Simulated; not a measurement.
Two G0W0 runs on H6PbCI3N (CH3NH3PbI3).

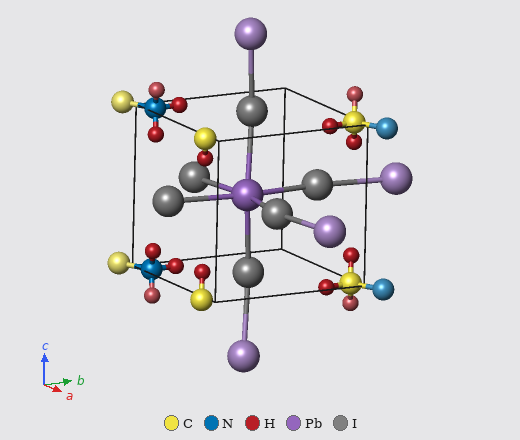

The structure (carbon yellow, nitrogen blue, hydrogen red, lead purple, iodine grey). Some periodic images of atoms are drawn too.

The structure was built from a prototype and need not be the compound's stable phase.

```xyz
12
Lattice="6.2012 0.0215 0.0032 0.0215 6.2710 -0.0029 0.0032 -0.0029 6.1090" Properties=species:S:1:pos:R:3 pbc="T T T"
C     5.6744    6.0223    6.1074
N     0.7847    0.3661    0.0019
H     5.8020    4.9312    6.0998
H     1.3654    6.3682    5.2624
H     5.1090    0.0721    5.2107
H     0.7424    1.4058    0.0074
H     5.1064    0.0627    0.9054
H     1.3617    6.3623    0.8420
Pb    3.0412    3.0574    3.0543
I     2.6301    3.4140   -0.0004
I     2.7196   -0.0920    3.0569
I    -0.1534    2.6178    3.0522
```

The structure was relaxed with PBEsol-D3(BJ). The runs that relaxed it are not among those shown. Spin-orbit coupling is left out unless a run names it. PAW set soft_2, made with PBE.

The first (start PBEsol, 4×4×4 mesh, 799 empty bands, screening to 130 eV; 1 × NVIDIA H100 80GB HBM3 (shared by 6 runs) with 3 threads of AMD EPYC 7R13 (Zen 3), shared host) gave, on its mesh: starting gap 1.67 eV, G0W0 gap 2.48 eV, RPA ε∞ (mean) 6.65, 6 min.

**Question.** The second changes empty bands from 799 to 202 and screening cutoff (eV) from 130.0 to 52. What does it give?

It gave: starting gap 1.67 eV, G0W0 gap 2.32 eV, RPA ε∞ (mean) 6.67, 98 s. The G0W0 gap moves by −0.17 eV, +0.00 eV from the start and −0.17 eV from the correction. Σc changes by +0.53 eV at the valence top and +0.36 eV at the conduction bottom, and Σx − Vxc between them by +0.00 eV.

Limits: not at the basis limit; no spin-orbit coupling.

[Paths, hosts, dates, memory and timing lines, banners, echoed tables and standing remarks are left out of the program output.]

[Logs are printed without paths, hosts, clocks, repeated set-up lines and the standing remarks that a program may print on its own settings, such as how far it seeks lower states.]

[Runs of the session that timed out or met a known fault of the program may be left out.]

[Cells called generated may have been cut or substituted from an entry of the Crystallography Open Database or the Materials Project.]

[Hosts, paths, dates, database ids (printed as entryN), source tags and the programs' standing remarks are cut or masked in the printed files.]
